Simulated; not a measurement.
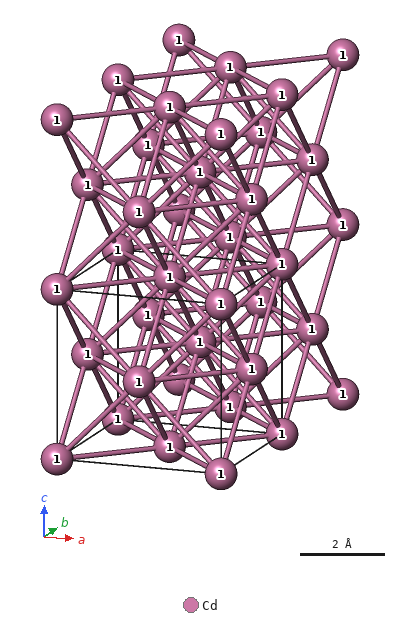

Figure 1. The structure as given in the input (ball-and-stick view of the cell 4 times as large as that of the calculation, set on its symmetry axes, repeated 1 × 2 × 2, seen slightly off an axis; atoms are numbered from 1 in the order of the input). An atom can appear more than once, as a periodic image. Near neighbours in the periodic cell (some may lie outside the picture): Cd has 12 Cd at 2.95 Å.

**Single-point calculation, with input and output: Cd**

- system: Cd (1 atom in the cell)
- method: DFT, PBE, PAW with the program's default frozen-core files, scalar-relativistic, no spin polarisation

Its volume is 0.80 times that of the source entry. It belongs to a series of runs on one base structure; here: volume scaled by 0.798, to set the pressure. Figures and captions count atoms from 1; the log counts them from 0 in places.

## What the program printed
```
Engine: dft, aarch64-unknown-linux-gnu
Pseudopotentials: kind: paw
Pseudopotential: Cd, paw, valence charge 20, recommended cutoff 420 eV (normal), Cd.paw
Functional definition: PBE
  parameter kappa = 0.804
  parameter beta = 0.06672455060314922
  exchange = pbe_x(kappa = kappa, mu = beta*pi^2/3)
  correlation = pbe_c(beta = beta)
Crystal: 1 atoms, lattice volume = 18.224 Å³
Basis set: ecut = 420 eV, 339 PW (Γ), exchange–correlation on 40×40×40 points (8 copies of the dense FFT grid, shifted against one another)
Bands: 14, of which v1, the nominal top of the filled ones, is band 10 counted from 1 (9 counted from 0)
Symmetry: 48 space group operations
Space group: Fm-3m (ITA 225), of the structure as read, at distance tolerance 2.6e-5 Å
k-points: 145 of 4096
Non-local potential: Cd, projectors of the file, l = 0: 3, l = 1: 2, l = 2: 2, l = 3: 1
PAW form: soft (Blöchl's): semilocal exchange-correlation on the pseudo side does not see the compensation charge
PAW one-centre angular grid: Cd, 590 points (default); XC on 64 Gauss nodes
Initial density: superposition of atomic densities (neutral atoms: chi_scale 0, normalization atom), corrected by the library's trained network
Initial wavefunctions: pseudopotential atomic-orbital guess
Functional: x = pbe(κ = 0.804, μ = 0.2195149727645171), c = pbe(β = 0.06672455060314922)
SCF iter   1: F=—  HF=-8254.244208 eV  |F-HF|=—  |Δ(HF+E_count)|=         —  Δρ=7.80e-4  dr2=5.53e-5  ethr=1.77e-3  ⟨swp⟩=4.9  Hψ=10150  notcnv=0
preconditioner: auto → none  [metal: Δε(μ)=0.124 eV  Ē_g=17.819 eV  σ=0.100 eV  W_gap=0.29  n_scr=8 (ndim 8)  ℏωp=30.1 eV  f_vac=0.000  D(μ)=0.37/eV (n_scr^D=0)  sad-step TF]
SCF iter   2: F=—  HF=-8254.244339 eV  |F-HF|=—  |Δ(HF+E_count)|=   1.31e-4  Δρ=4.81e-4  dr2=2.25e-5  ethr=2.76e-7  ⟨swp⟩=2.1  Hψ=4104  notcnv=0
SCF iter   3: F=—  HF=-8254.244356 eV  |F-HF|=—  |Δ(HF+E_count)|=   1.66e-5  Δρ=2.95e-5  dr2=1.10e-7  ethr=1.12e-7  ⟨swp⟩=2.0  Hψ=2443  notcnv=0
iter 4 did not close the SCF: its close was put off for the readings that it lacked (scf_convergence_deferred on its scf_iter line)
SCF iter   4: F=-8254.244356 eV  HF=-8254.244356 eV  |F-HF|=2.59e-8  |Δ(HF+E_count)|=   8.17e-8  Δρ=1.65e-5  dr2=3.74e-8  ethr=5.50e-10  ⟨swp⟩=2.0  Hψ=3492  notcnv=0
iter 5 did not close the SCF: its close was put off for the readings that it lacked (scf_convergence_deferred on its scf_iter line)
SCF iter   5: F=-8254.244356 eV  HF=-8254.244356 eV  |F-HF|=8.91e-10  |Δ(HF+E_count)|=   8.29e-9  Δρ=3.62e-6  dr2=1.30e-9  ethr=1.87e-10  ⟨swp⟩=2.3  Hψ=3131  notcnv=0
SCF iter   6: F=-8254.244356 eV  HF=-8254.244356 eV  |F-HF|=1.82e-12  |Δ(HF+E_count)|=  2.07e-10  Δρ=3.46e-7  dr2=1.05e-11  ethr=6.48e-12  ⟨swp⟩=1.1  Hψ=6082  notcnv=0
SCF 1 converged in 6 iterations: F = -8254.244356 eV  dr2 = 1.05e-11
  greatest PAW one-centre occupation: 1.000 electrons in one spin orbital (limit 2), on the Cd atom at site 0 (counted from 0), in its partial waves of l = 0
```

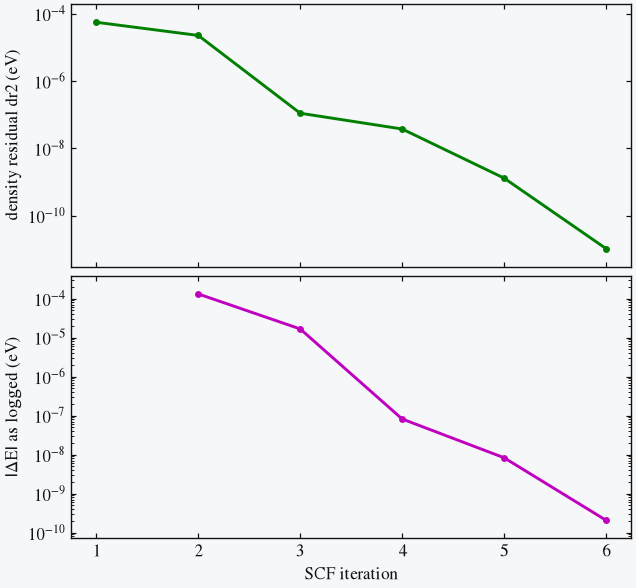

Figure 2. Convergence of the self-consistent field: density residual dr2 and size of the energy change against the SCF iteration. The residual falls at every step.

```
SCF converged after 6 iterations
Free energy (F): -8254.244356 eV
Harris-Foulkes:  -8254.244356 eV  (|F-HF|=1.82e-12)
Internal energy: -8254.232264 eV  (E = F + TS)
E sigma→0 (E₀):  -8254.238310 eV
Entropy (-TS):   -0.012092 eV (-12.092 meV/atom)
Fermi energy:    18.254137 eV
--- Per-component energies (eV) ---
  E_band       = -332.105371
  E_kinetic    = 506.869171
  E_local      = -2634.592756  (includes V_loc(G=0)·N_el)
  E_nonlocal   = 31.770491
  E_hartree    = 1262.491600
  E_xc         = -178.514941
  E_vxc        = -224.100700  (∫ρ·V_xc dr)
  E_paw        = -4081.399820  (= ΣΔE_a)
  E_vpaw       = -537.034980  (= ΣTr[D̂ρ^β])
  E_aug_tail   = 0.000015  (compensation charges beyond the density's cutoff)
  E_ewald      = -3160.856025
  E_smearing   = -0.012092  (= −TS)
  E_closure    = 0.000000  (closes the sum)
  Σ components = -8254.244356   (vs F -8254.244356, Δ=0.00e0)
--- Forces (eV/Å), atoms counted from 1 ---
  atom   1  Cd    -0.00000000     0.00000000     0.00000000
  max |Σ_I F_I| component: 4.93e-32 eV/Å
--- Stress (GPa, compression-positive) ---
       18.180165      -0.000000       0.000000
        0.000000      18.180165       0.000000
        0.000000       0.000000      18.180165
  P = ⅓ Tr σ = 18.1802 GPa (181.802 kbar)
--- Band table (eV; the first three rows and the last of 145) ---
  k-point 0: bands = ["-85.2406", "-46.2522", "-46.2522", "-46.2522", "7.9336", "8.4565", "8.4565", "8.4565", "9.1231", "9.1231", "31.6459", "34.3228", "34.3228", "34.3228"]
  k-point 1: bands = ["-85.2403", "-46.2551", "-46.2526", "-46.2526", "8.0423", "8.4484", "8.4800", "8.4800", "9.1163", "9.1163", "31.5115", "33.2518", "34.2666", "34.2666"]
  k-point 2: bands = ["-85.2395", "-46.2635", "-46.2540", "-46.2540", "8.2039", "8.5380", "8.5380", "8.5927", "9.1074", "9.1074", "30.1440", "32.3879", "34.1006", "34.1006"]
  k-point 144: bands = ["-85.2312", "-46.3041", "-46.3041", "-46.2828", "8.0501", "8.4095", "8.4095", "9.1906", "9.7975", "20.3833", "20.3833", "21.0186", "22.3463", "37.1282"]
```

This output came from the following input.

## Input file
```yaml
crystal:
  lattice:
    - [0.0, 2.0886869859, 2.0886869859]
    - [2.0886869859, 0.0, 2.0886869859]
    - [2.0886869859, 2.0886869859, 0.0]
  atoms:
    - { symbol: Cd, position: [0.0, 0.0, 0.0] }
kpoints:
  mp_grid: { grid: [16, 16, 16] }
scf:
  occupations: { method: fermi_dirac, width: 0.1 }
hamiltonian:
  xc: pbe
  pseudopotentials: { kind: paw }
output:
  forces: true
  stress: true
  eigenvalues: true
```

Launch command:
```bash
dft run input.yaml --threads 1 --pin off --max-ram 3584MiB --backend cpu --events-out ev --progress --plain --runs-dir out
```

## Results in brief

| quantity | value |
| --- | --- |
| outcome | converged |
| space group (tolerance 0.01 Å) | Fm-3m (225) |
| electrons treated | 20 |
| free energy | −8254.2444 eV |
| Fermi energy | 18.254 eV |
| pressure | 18.18 GPa |
| largest force (length of the vector) | under 0.001 eV/Å |
| hardware | 1 thread of Arm Neoverse V1, 24 GiB of memory available, shared host |
| wall time | 2.1 s |
| peak memory | 0.28 GiB |

The cell is under a pressure of 18.2 GPa at this level, so it is not at its equilibrium volume.
